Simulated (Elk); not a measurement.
Run report: Ir, single-point calculation

System: Ir (slab, 5 atoms in the cell).
Method: DFT, PBE, all-electron APW+lo, Dirac cores, scalar-relativistic bands, no spin polarisation (Elk 11.2.3 (patched build)).

It belongs to a series of runs on one base structure; here: base; settings varied at random: nxlo 2, k 0.8.

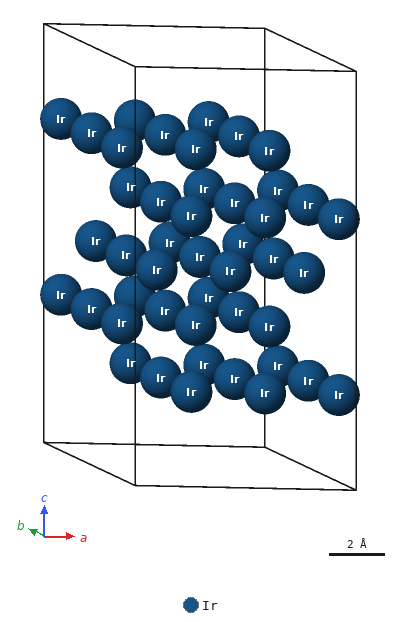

Figure 1. The structure (spheres-only view of the 3 × 3 repeat of the cell, with the vacuum cut short, seen slightly off an axis). An atom can appear more than once, as a periodic image.

## Summary

| quantity | value |
| --- | --- |
| outcome | converged |
| total energy | −89290.585915 hartree |
| Fermi energy | 0.149751 hartree |
| hardware | 2 threads of Intel Xeon (Granite Rapids), 32 GiB of memory available, shared host |
| wall time | 26 s (CPU time 47 s) |
| peak memory | 0.13 GiB |

## Notes

Settings chosen away from the usual ones: base; settings drawn wide: nxlo 2, k 0.8. The program warns: the lowest level lies among the core levels :   -1.688721748      -1.886321637 is it the species file's wish, or a core state in the basis a second time?; core states of species 1 leak from the muffin-tin. Spin–orbit coupling is left out, which matters for Ir.

## Input (elk.in)
```
tasks
  0

xctype
  20

rgkmax
  7.0

gmaxvr
  12.0

lmaxapw
  8

lmaxo
  6

lmaxi
  3

nrmtscf
  1.5

nempty
  6

epspot
  1e-06

epsengy
  1e-05

maxscl
  120

lradstp
  4

swidth
  0.00367

nxlo
  2

tshift
  .false.

sppath
  './'

avec
  5.17412347867 -0.00000000006 0.00000000000
  -2.58706173929 4.48092237488 0.00000000000
  0.00000000000 0.00000000000 41.46512651699

atoms
  1
  'Ir.in'
  5
  0.833333333333 0.166666666667 0.298625669017   0.000 0.000 0.000
  0.166666666667 0.833333333333 0.398376723514   0.000 0.000 0.000
  0.500000000000 0.500000000000 0.499999997514   0.000 0.000 0.000
  0.833333333333 0.166666666667 0.601623278839   0.000 0.000 0.000
  0.166666666667 0.833333333333 0.701374331116   0.000 0.000 0.000

ngridk
  11 11 1
```

Launch command:
```bash
OMP_NUM_THREADS=2 elk
```

## Standard output
```
┌─────────────────────────────────┐
│ Elk code version 11.2.3 started │
└─────────────────────────────────┘

Info(readinput): the functional depends on the density's gradient
 twice the muffin-tin radial points are taken where nrmtscf is not given

┌──────────────────┐
│ Current task : 0 │
└──────────────────┘

Warning(gndstate): the lowest level lies among the core levels :   -1.688721748      -1.886321637
 is it the species file's wish, or a core state in the basis a second time?

Warning(gndstate): core states of species 1 leak from the muffin-tin :   0.2450475996E-02

┌──────────────────┐
│ Elk code stopped │
└──────────────────┘
```

## INFO.OUT (set-up, first and last loops)
```
┌─────────────────────────┐
│ Elk code version 11.2.3 │
└─────────────────────────┘

All units are atomic (Hartree, Bohr, etc.)

┌─────────────────────────────────────────────────┐
│ Ground-state run starting from atomic densities │
└─────────────────────────────────────────────────┘

Lattice vectors :
   5.174123479     -0.6000000000E-10   0.000000000
  -2.587061739       4.480922375       0.000000000
   0.000000000       0.000000000       41.46512652

Reciprocal lattice vectors :
   1.214347770      0.7011040118      -0.000000000
  0.1626023843E-10   1.402208024      -0.000000000
  -0.000000000      -0.000000000      0.1515293895

Unit cell volume      :    961.3625588
Brillouin zone volume :   0.2580194238

Muffin-tin inner radius fraction :   0.1000000000E-01

Nuclei treated as point charges

Species : 1 (Ir)
 parameters loaded from : Ir.in
 name : iridium
 nuclear charge    :   -77.00000000
 electronic charge :    77.00000000
 atomic mass :    350390.1562
 muffin-tin radius :    2.440000000
 number of radial points in muffin-tin :   1049
 inner part over the whole radius :   0.9824396215E-02
 number on inner part of muffin-tin    :    757
 approximate nuclear radius :   0.1024342351E-03
 number of mesh points to nuclear radius :    412
 atomic positions (lattice), magnetic fields (Cartesian) :
  1 :  -0.16666667  0.16666667  0.29862567    0.00000000  0.00000000  0.00000000
  2 :   0.16666667 -0.16666667  0.39837672    0.00000000  0.00000000  0.00000000
  3 :   0.50000000  0.50000000  0.50000000    0.00000000  0.00000000  0.00000000
  4 :  -0.16666667  0.16666667 -0.39837672    0.00000000  0.00000000  0.00000000
  5 :   0.16666667 -0.16666667 -0.29862567    0.00000000  0.00000000  0.00000000

Total number of atoms per unit cell :    5
Total muffin-tin volume :    304.2482526
 ratio of muffin-tin to unit cell volume :   0.3164760785

Spin treatment :
 spin-unpolarised

Number of Bravais lattice symmetries :   24
Number of crystal symmetries         :   12
Crystal has inversion symmetry
Real symmetric eigensolver will be used

k-point grid :     11    11     1
k-point offset :    0.000000000       0.000000000       0.000000000
k-point set is reduced with full crystal symmetry group
Total number of k-points :       16

Muffin-tin radius times maximum |G+k| :    7.000000000
 using average radius
Maximum |G+k| for APW functions       :    2.868852459
Maximum (1/2)|G+k|²                   :    4.115157216
Maximum |G| for potential and density :    12.00000000
Constant for pseudocharge density :    7
 order of it for each species :   14
 order of it for pair densities of each species (exact exchange by exxq0 0: 14) :   10
Radial integration step length :    4

G-vector grid sizes :     20    20   160
Number of G-vectors :    27951

Maximum angular momentum used for
 APW functions            :    8
 outer part of muffin-tin :    6
 inner part of muffin-tin :    3

Total nuclear charge    :   -385.0000000
Total core charge       :    310.0000000
Total valence charge    :    75.00000000
Total excess charge     :    0.000000000
Total electronic charge :    385.0000000

Effective Wigner radius, rₛ :   0.8416133615

Number of empty states         :     30
Total number of valence states :     68
Total number of core states    :    310

Third-order local-orbitals added for an l without core states : T
Total number of local-orbitals :    220

Exchange-correlation functional :     20     0     0
 Perdew-Burke-Ernzerhof, Phys. Rev. Lett. 77, 3865 (1996)
 gradient requirement :    1
 generalised gradient approximation (GGA)

Smearing type :    3
 Fermi-Dirac
Smearing width :   0.3670000000E-02
Effective electronic temperature (K) :    1158.894341

Mixing type :    3
 Broyden mixing, J. Phys. A: Math. Gen. 17, L317 (1984)

Kohn-Sham potential initialised from atomic data

┌──────────────────────────────┐
│ Self-consistent loop started │
└──────────────────────────────┘

┌─────────────────┐
│ Loop number : 1 │
└─────────────────┘

Energies :
 Fermi                       :     0.46014409740389E-01
 sum of occupied eigenvalues :     -54929.030697950
 electron kinetic            :      101752.45933495
 core electron kinetic       :      101057.57299684
 Coulomb                     :     -189299.62221921
 Coulomb potential           :     -154412.76356445
 nuclear-nuclear             :      26175.942395486
 electron-nuclear            :     -276662.64246580
 Hartree                     :      61187.077851095
 Madelung                    :     -112093.24043699
 xc potential                :     -2268.7264684499
 exchange                    :     -1721.0590667613
 correlation                 :     -23.674252150083
 electron entropic           :    -0.73963702371951E-02
 total energy                :     -89291.903599543

Charges :
 core                        :    310.0000000
 valence                     :    75.00000000
 interstitial                :    9.669008140
 muffin-tins (core leakage)
  species : 1 (Ir)
   atom 1                    :    75.08443941     (  0.2611508889E-02)
   atom 2                    :    75.05286790     (  0.2687934290E-02)
   atom 3                    :    75.05637724     (  0.2680339009E-02)
   atom 4                    :    75.05286790     (  0.2687934290E-02)
   atom 5                    :    75.08443941     (  0.2611508889E-02)
 total in muffin-tins        :    375.3309919
 total calculated charge     :    384.9786044
 total charge                :    385.0000000
 error                       :   0.2139564611E-01

┌─────────────────┐
│ Loop number : 2 │
└─────────────────┘

Energies :
 Fermi                       :     0.46728497292677E-01
 sum of occupied eigenvalues :     -54929.145645157
 electron kinetic            :      101752.33937539
 core electron kinetic       :      101057.33733626
 Coulomb                     :     -189300.22486294
 Coulomb potential           :     -154406.87783591
 nuclear-nuclear             :      26175.942395486
 electron-nuclear            :     -276669.74919549
 Hartree                     :      61193.581937064
 Madelung                    :     -112096.78594499
 xc potential                :     -2274.6071846352
 exchange                    :     -1721.0882354981
 correlation                 :     -23.674255836926
 electron entropic           :    -0.73789983517690E-02
 total energy                :     -89292.655357885

Charges :
 core                        :    310.0000000
 valence                     :    75.00000000
 interstitial                :    9.656995498
 muffin-tins (core leakage)
  species : 1 (Ir)
   atom 1                    :    75.06978836     (  0.2607864776E-02)
   atom 2                    :    75.06231959     (  0.2682098039E-02)
   atom 3                    :    75.07878860     (  0.2674662754E-02)
   atom 4                    :    75.06231959     (  0.2682098039E-02)
   atom 5                    :    75.06978836     (  0.2607864776E-02)
 total in muffin-tins        :    375.3430045
 total calculated charge     :    384.9786253
 total charge                :    385.0000000
 error                       :   0.2137469902E-01

RMS change in Kohn-Sham potential (target) :   0.1725330098     (  0.1000000000E-05)
Absolute change in total energy (target)   :   0.7517583415     (  0.1000000000E-04)

[... loops left out ...]

┌──────────────────┐
│ Loop number : 23 │
└──────────────────┘

Energies :
 Fermi                       :     0.14975051837690
 sum of occupied eigenvalues :     -54900.039822714
 electron kinetic            :      101773.95050786
 core electron kinetic       :      101061.61404998
 Coulomb                     :     -189318.63666327
 Coulomb potential           :     -154389.25622947
 nuclear-nuclear             :      26175.942395486
 electron-nuclear            :     -276725.20632719
 Hartree                     :      61230.627268435
 Madelung                    :     -112124.00854854
 xc potential                :     -2284.7341010993
 exchange                    :     -1722.2245277385
 correlation                 :     -23.667601364686
 electron entropic           :    -0.76932060405001E-02
 total energy                :     -89290.585977724

Charges :
 core                        :    310.0000000
 valence                     :    75.00000000
 interstitial                :    9.055480472
 muffin-tins (core leakage)
  species : 1 (Ir)
   atom 1                    :    75.11201427     (  0.2417335288E-02)
   atom 2                    :    75.24259577     (  0.2450475932E-02)
   atom 3                    :    75.23529945     (  0.2446235234E-02)
   atom 4                    :    75.24259577     (  0.2450475932E-02)
   atom 5                    :    75.11201427     (  0.2417335288E-02)
 total in muffin-tins        :    375.9445195
 total calculated charge     :    384.9797527
 total charge                :    385.0000000
 error                       :   0.2024730193E-01

RMS change in Kohn-Sham potential (target) :   0.7239308300E-06 (  0.1000000000E-05)
Absolute change in total energy (target)   :   0.3961031325E-05 (  0.1000000000E-04)

Convergence targets achieved

┌──────────────────┐
│ Loop number : 24 │
└──────────────────┘

Energies :
 Fermi                       :     0.14975063754336
 sum of occupied eigenvalues :     -54900.039767605
 electron kinetic            :      101773.95056571
 core electron kinetic       :      101061.61409665
 Coulomb                     :     -189318.63665886
 Coulomb potential           :     -154389.25653932
 nuclear-nuclear             :      26175.942395486
 electron-nuclear            :     -276725.20600870
 Hartree                     :      61230.626954358
 Madelung                    :     -112124.00838919
 xc potential                :     -2284.7337939940
 exchange                    :     -1722.2245274566
 correlation                 :     -23.667601349220
 electron entropic           :    -0.76932064924575E-02
 total energy                :     -89290.585915156

Charges :
 core                        :    310.0000000
 valence                     :    75.00000000
 interstitial                :    9.055480654
 muffin-tins (core leakage)
  species : 1 (Ir)
   atom 1                    :    75.11201492     (  0.2417335346E-02)
   atom 2                    :    75.24259528     (  0.2450475996E-02)
   atom 3                    :    75.23529893     (  0.2446235295E-02)
   atom 4                    :    75.24259528     (  0.2450475996E-02)
   atom 5                    :    75.11201492     (  0.2417335346E-02)
 total in muffin-tins        :    375.9445193
 total calculated charge     :    384.9797527
 total charge                :    385.0000000
 error                       :   0.2024730173E-01

┌──────────────────────────────┐
│ Self-consistent loop stopped │
└──────────────────────────────┘

Warning : the lowest level lies among the core levels :   -1.688721748      -1.886321637

Warning : core states of species 1 leak from the muffin-tin :   0.2450475996E-02

Wrote STATE.OUT
```

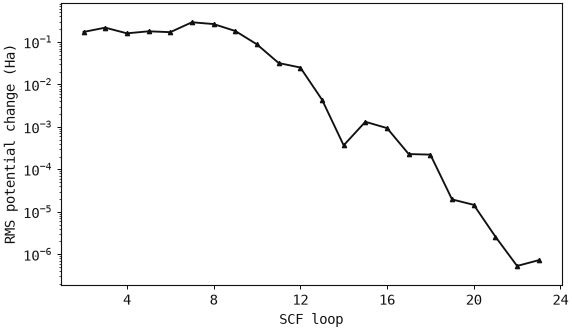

Figure 2. Convergence of the self-consistent field: RMS potential change against the SCF loop. The residual comes down, with one marked jump up, by a factor of about 4, at step 15.
